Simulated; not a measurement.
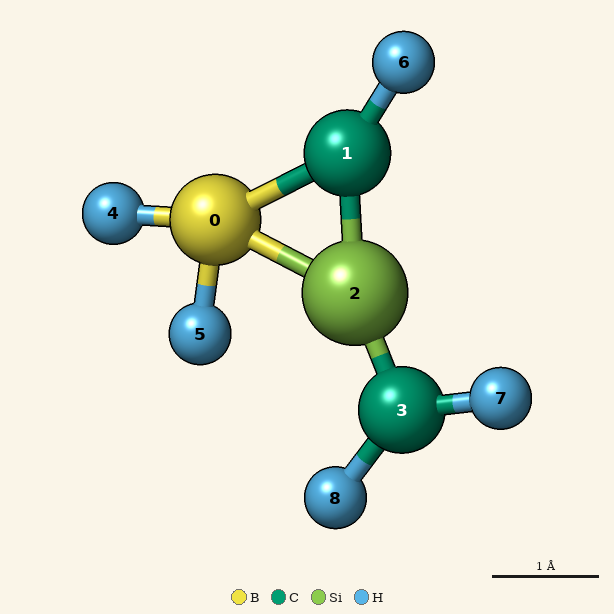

The structure as it stands in the input. Atoms are numbered from 0, in the order of the input.

Input:

```yaml
crystal:
  periodic: [false, false, false]
  atoms:
    - {symbol: B, position_ang: [0.076718, 1.122889, -0.476770]}
    - {symbol: C, position_ang: [0.032291, -0.161375, -1.317786]}
    - {symbol: Si, position_ang: [-0.020054, -0.370945, -0.000628]}
    - {symbol: C, position_ang: [-0.084520, -0.960285, 1.044456]}
    - {symbol: H, position_ang: [0.130452, 2.169274, -0.377550]}
    - {symbol: H, position_ang: [0.044767, 1.170436, 0.634154]}
    - {symbol: H, position_ang: [0.034589, -0.647452, -2.271293]}
    - {symbol: H, position_ang: [-0.132554, -1.956243, 0.780450]}
    - {symbol: H, position_ang: [-0.081689, -0.366299, 1.984968]}
basis:
  gaussian: {orbitals: def2-SVP}
hamiltonian: {xc: pbe, dispersion: d4}
relax: {f_tol: 0.03, max_steps: 250}
```

Command:

```sh
dft run in.yaml --threads 2 --pin off --events-out ev --progress --plain --max-ram 4352MiB
```

Result (its end):

```
956 factors; their error is unknown
mean field -10693.56817494 eV, -392.9813820683 hartree, gradient 1.2e-5 eV, S^2 0.000000; 1 other end points of the search recorded, 0 dependent functions left out
the calculation of the forces begins
reference -10693.56820944 eV, -392.9813833361 hartree; 18, 18 occupied and 67, 67 virtual orbitals, 956 factors
Total energy: -10693.73830276 eV, -392.9876341504 hartree
Atom 0 at     0.103188     1.422174    -0.861312 Å, force    -0.000205     0.012152    -0.002921 eV/Å
Atom 1 at     0.053575     0.147456    -1.568738 Å, force     0.001179    -0.010891    -0.006511 eV/Å
Atom 2 at    -0.027284    -0.445441     0.087963 Å, force     0.000671     0.003144     0.001405 eV/Å
Atom 3 at    -0.119862    -1.374765     1.520673 Å, force     0.000145    -0.003579    -0.002906 eV/Å
Atom 4 at     0.173171     2.620403    -1.004618 Å, force     0.000853     0.003786    -0.000693 eV/Å
Atom 5 at     0.052171     1.205059     0.473012 Å, force    -0.001043    -0.004506     0.013041 eV/Å
Atom 6 at     0.065962    -0.191789    -2.607722 Å, force    -0.001373    -0.003133    -0.000220 eV/Å
Atom 7 at    -0.178023    -2.470519     1.443566 Å, force     0.000085     0.002832     0.003222 eV/Å
Atom 8 at    -0.122899    -0.912576     2.517176 Å, force    -0.000311     0.000196    -0.004416 eV/Å
Dipole moment:     0.002116     0.015344    -0.039009 e Å
```

The run behind this (9 atoms in its input) took 15 s of wall time on 2 threads of Arm Neoverse V2. The host was shared, so the time is rough. The program was a development build.
